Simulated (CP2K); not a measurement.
# PM6 run of C2H4BrFSi (SMILES FC1(Br)C[SiH2]1)

Aim: the energy difference between two shapes of C2H4BrFSi at PM6, from 2 runs. 

The calculation is run with CP2K 2026.2.

2 further runs of the same task are left out: 1 that didn't finish, 1 set aside as unsound or not needed.

### 1 The molecule

The species is C2H4BrFSi (9 atoms), meant as a singlet with charge 0. SMILES: `FC1(Br)C[SiH2]1`. Geometry: a rough force-field guess.

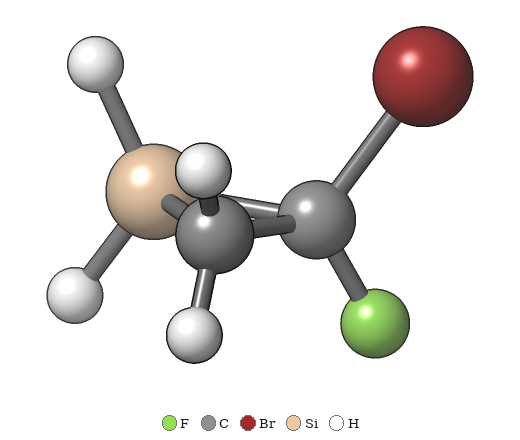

Viewed from a chosen angle; fluorine green, carbon grey, bromine red, silicon light orange, hydrogen white.

### 2 Energy and forces at PM6

The input, run.inp:

```
&GLOBAL
    PROJECT_NAME run
    RUN_TYPE ENERGY_FORCE
    PRINT_LEVEL MEDIUM
&END GLOBAL

&FORCE_EVAL
    METHOD QUICKSTEP
    &DFT
        CHARGE 0
        MULTIPLICITY 1
        &QS
            METHOD PM6
            EPS_DEFAULT 1.0E-10
            &SE
                &COULOMB
                    CUTOFF [angstrom] 50
                    RC_RANGE [angstrom] 0
                &END COULOMB
                &EXCHANGE
                    CUTOFF [angstrom] 50
                    RC_RANGE [angstrom] 0
                &END EXCHANGE
            &END SE
        &END QS
        &POISSON
            PERIODIC NONE
            POISSON_SOLVER ANALYTIC
        &END POISSON
        &SCF
            SCF_GUESS ATOMIC
            EPS_SCF 1.0E-06
            MAX_SCF 100
            ADDED_MOS 4
            &DIAGONALIZATION
                ALGORITHM STANDARD
            &END DIAGONALIZATION
            &MIXING
                METHOD DIRECT_P_MIXING
                ALPHA 0.4
            &END MIXING
        &END SCF
        &PRINT
            &MOMENTS
                PERIODIC F
                REFERENCE COM
                MAX_MOMENT 1
            &END MOMENTS
            &MO ON
                ENERGIES T
                OCCUPATION_NUMBERS T
                NDIGITS 6
                &EACH
                    QS_SCF 0
                &END EACH
                ADD_LAST NUMERIC
            &END MO
            &HIRSHFELD OFF
            &END HIRSHFELD
        &END PRINT
    &END DFT
    &SUBSYS
        &CELL
            ABC [angstrom] 19.7 19.2 19.6
            PERIODIC NONE
        &END CELL
        &COORD
            UNIT bohr
            F     -3.4158689     0.0058582     1.8067671
            C     -0.9150054     0.3528119     1.4938285
            Br     0.7829135     1.4006650     4.4463366
            C      0.0638727     1.4335462    -0.9783112
            Si     0.6901280    -2.0446837    -0.5011554
            H      1.5703624     2.6452386    -1.0608922
            H     -1.4473412     1.7479967    -2.3916374
            H     -0.6566798    -3.4226720    -2.4430379
            H      3.4948595    -2.2060663    -0.4042124
        &END COORD
        &TOPOLOGY
            &CENTER_COORDINATES
            &END CENTER_COORDINATES
        &END TOPOLOGY
    &END SUBSYS
    &PRINT
        &FORCES ON
        &END FORCES
    &END PRINT
&END FORCE_EVAL
```

Run with:

```
$ OMP_NUM_THREADS=1 cp2k.psmp -i run.inp -o run.out
```

Output:

```text
CP2K| version string:                                       CP2K version 2026.2
[...]
 GLOBAL| Method name                                                        CP2K
[...]
 GLOBAL| Run type                                                   ENERGY_FORCE
[...]
                             - Atoms:                                          9
[...]
                             - Spherical basis functions:                     34
[...]
 Number of electrons:                                                         30
[...]
     1 P_Mix/Diag. 0.40E+00    0.0     0.72125087       -33.8190282143 -3.38E+01
[...]
    24 DIIS/Diag.  0.14E-06    0.0     0.00000087       -39.3080578109 -8.28E-12
  *** SCF run converged in    24 steps ***
  Core-core repulsion energy [eV]:                           1993.85421599313509
  Core Hamiltonian energy [eV]:                             -1724.04075319130834
  Two-electron integral energy [eV]:                        -2678.88022509938719
  Electronic energy [eV]:                                   -3063.48086574100171
  Total energy [eV]:                                        -1069.62664974786685
  Atomic reference energy [eV]:                              1069.47509719874665
  Heat of formation [kcal/mol]:                                -3.49488508492911
[...]
 SE_DIPOLE| Moment [Debye]         -1.34791929       3.02184245       1.75953407
 SE_DIPOLE| Derivative [a.u.]       0.00000000       0.00000000       0.00000000
 ENERGY| Total FORCE_EVAL ( QS ) energy [hartree]            -39.308057810891690
 FORCES| Atomic forces [hartree/bohr]
 FORCES|   Atom     x               y               z               |f|
 FORCES|      1 -1.66624310E-02  1.33743304E-02 -1.07041074E-03   2.13928749E-02
 FORCES|      2 -5.34393538E-03 -2.77944328E-02  4.39276502E-03   2.86423554E-02
 FORCES|      3  1.45679593E-02  1.67883620E-02  3.36961111E-02   4.03670960E-02
 FORCES|      4 -3.16755131E-02 -3.90031067E-02 -1.98975716E-02   5.40415935E-02
 FORCES|      5  2.76334827E-02  1.72121202E-02 -2.95288005E-02   4.39524346E-02
 FORCES|      6  1.83114001E-02  3.26558233E-02  1.21005412E-03   3.74589696E-02
 FORCES|      7  2.94712783E-03  1.40861392E-02  7.42536671E-04   1.44102825E-02
 FORCES|      8 -3.19021933E-03 -1.39366207E-02  3.35450226E-03   1.46853526E-02
 FORCES|      9 -6.58787109E-03 -1.33826150E-02  7.10081368E-03   1.65201690E-02
 FORCES| Sum     1.38777878E-17  4.44089210E-16  2.08166817E-16
 FORCES| Total atomic force                                       4.90653893E-16
[...]
```

Run time: 0.44 s. Hardware: 1 thread of Arm Neoverse N1, shared host; peak memory 0.14 GiB.

### 3 The distorted shape, same level

The input, run.inp:

```
&GLOBAL
  PROJECT run
  RUN_TYPE ENERGY_FORCE
  PRINT_LEVEL MEDIUM
&END GLOBAL

&FORCE_EVAL
  METHOD Quickstep
  &DFT
    &QS
      METHOD PM6
      EPS_DEFAULT 1.0E-10
      &SE
        &COULOMB
          CUTOFF [angstrom] 50
          RC_RANGE [angstrom] 0
        &END COULOMB
        &EXCHANGE
          CUTOFF [angstrom] 50
          RC_RANGE [angstrom] 0
        &END EXCHANGE
      &END SE
    &END QS
    &POISSON
      PERIODIC NONE
      POISSON_SOLVER ANALYTIC
    &END POISSON
    &SCF
      SCF_GUESS ATOMIC
      EPS_SCF 1.0E-06
      MAX_SCF 100
      ADDED_MOS 4
      &DIAGONALIZATION
        ALGORITHM STANDARD
      &END DIAGONALIZATION
      &MIXING
        METHOD DIRECT_P_MIXING
        ALPHA 0.4
      &END MIXING
    &END SCF
    &PRINT
      &MOMENTS
        PERIODIC F
        REFERENCE COM
        MAX_MOMENT 1
      &END MOMENTS
      &MO ON
        ENERGIES T
        OCCUPATION_NUMBERS T
        NDIGITS 6
        &EACH
          QS_SCF 0
        &END EACH
        ADD_LAST NUMERIC
      &END MO
      &HIRSHFELD OFF
      &END HIRSHFELD
    &END PRINT
  &END DFT
  ! atoms, cell and kinds
  &SUBSYS
    ! box in angstrom
    &CELL
      ABC 19.7 19.2 19.6
      PERIODIC NONE
    &END CELL
    &COORD
      UNIT bohr
      F     -3.4298265     0.0248159     1.8140653
      C     -0.9264401     0.2575375     1.4663557
      Br     0.7622040     1.4048262     4.3692225
      C      0.0803795     1.3391620    -1.0209434
      Si     0.6579176    -2.0185903    -0.4089178
      H      1.6059743     2.5948944    -1.0580898
      H     -1.4360993     1.7156805    -2.4416622
      H     -0.6585922    -3.4193706    -2.4034992
      H      3.5249817    -2.2062741    -0.3619222
    &END COORD
    &TOPOLOGY
      &CENTER_COORDINATES
      &END CENTER_COORDINATES
    &END TOPOLOGY
  &END SUBSYS
  &PRINT
    &FORCES ON
    &END FORCES
  &END PRINT
&END FORCE_EVAL
```

Run with:

```
$ OMP_NUM_THREADS=1 cp2k.psmp run.inp > run.out
```

Output:

```text
CP2K| version string:                                       CP2K version 2026.2
[...]
 GLOBAL| Method name                                                        CP2K
[...]
 GLOBAL| Run type                                                   ENERGY_FORCE
[...]
                             - Atoms:                                          9
[...]
                             - Spherical basis functions:                     34
[...]
 Number of electrons:                                                         30
[...]
     1 P_Mix/Diag. 0.40E+00    0.0     0.72331167       -33.7916399767 -3.38E+01
[...]
    22 DIIS/Diag.  0.23E-06    0.0     0.00000058       -39.3026961868 -4.64E-12
  *** SCF run converged in    22 steps ***
  Core-core repulsion energy [eV]:                           2002.78654710533601
  Core Hamiltonian energy [eV]:                             -1724.40166632078990
  Two-electron integral energy [eV]:                        -2695.73126664456049
  Electronic energy [eV]:                                   -3072.26729964307015
  Total energy [eV]:                                        -1069.48075253773436
  Atomic reference energy [eV]:                              1069.47509719874665
  Heat of formation [kcal/mol]:                                -0.13041522556102
[...]
 SE_DIPOLE| Moment [Debye]         -1.23180487       2.66095661       1.36179181
 SE_DIPOLE| Derivative [a.u.]       0.00000000       0.00000000       0.00000000
 ENERGY| Total FORCE_EVAL ( QS ) energy [hartree]            -39.302696186841743
 FORCES| Atomic forces [hartree/bohr]
 FORCES|   Atom     x               y               z               |f|
 FORCES|      1 -2.18770607E-02  1.14101928E-02 -2.38157628E-03   2.47885092E-02
 FORCES|      2 -2.43013149E-02 -1.02431687E-03  2.49026311E-02   3.48101159E-02
 FORCES|      3  1.94145673E-02  1.98399278E-02  4.13426836E-02   4.97972454E-02
 FORCES|      4 -2.94107763E-02 -1.23304523E-02 -2.57708973E-02   4.10021093E-02
 FORCES|      5  5.65630354E-02 -3.01924661E-02 -6.02494693E-02   8.79827287E-02
 FORCES|      6  1.02719943E-02  2.59084858E-02  7.65585081E-04   2.78809904E-02
 FORCES|      7  6.83335091E-03  1.14313634E-02  3.61809118E-03   1.38007731E-02
 FORCES|      8 -1.00340248E-03 -1.24544578E-02  8.68926301E-03   1.52191862E-02
 FORCES|      9 -1.64903936E-02 -1.25882766E-02  9.08368893E-03   2.26475428E-02
 FORCES| Sum    -4.99600361E-16 -8.32667268E-17  6.93889390E-17
 FORCES| Total atomic force                                       5.11222743E-16
[...]
```

It took 0.44 s on 1 thread of Arm Neoverse N1, shared host; peak memory 0.14 GiB.

### 4 What came out

At PM6:

| quantity | value |
| --- | --- |
| first shape: total energy | -39.30806 Eh |
| first shape: dipole moment | 3.75 D |
| first shape: HOMO energy | -9.04 eV |
| first shape: LUMO energy | -1.20 eV |
| first shape: HOMO–LUMO gap | 7.84 eV |
| first shape: heat of formation at this unrelaxed shape | -3.5 kcal/mol |
| first shape: largest force on an atom | 2.779 eV/Å |
| distorted shape: total energy | -39.30270 Eh |
| distorted shape: dipole moment | 3.23 D |
| distorted shape: HOMO energy | -9.37 eV |
| distorted shape: LUMO energy | -1.15 eV |
| distorted shape: HOMO–LUMO gap | 8.22 eV |
| distorted shape: heat of formation at this unrelaxed shape | -0.1 kcal/mol |
| distorted shape: largest force on an atom | 4.524 eV/Å |
| energy change with the atoms displaced | 0.146 eV |

**Reading.** With the atoms displaced the energy rises by 0.15 eV (3.4 kcal/mol). The first shape isn't relaxed at this level, so the change isn't measured from a minimum. The largest force (first shape) is 2.78 eV/Å: the shape isn't a stationary point for this species at this level.
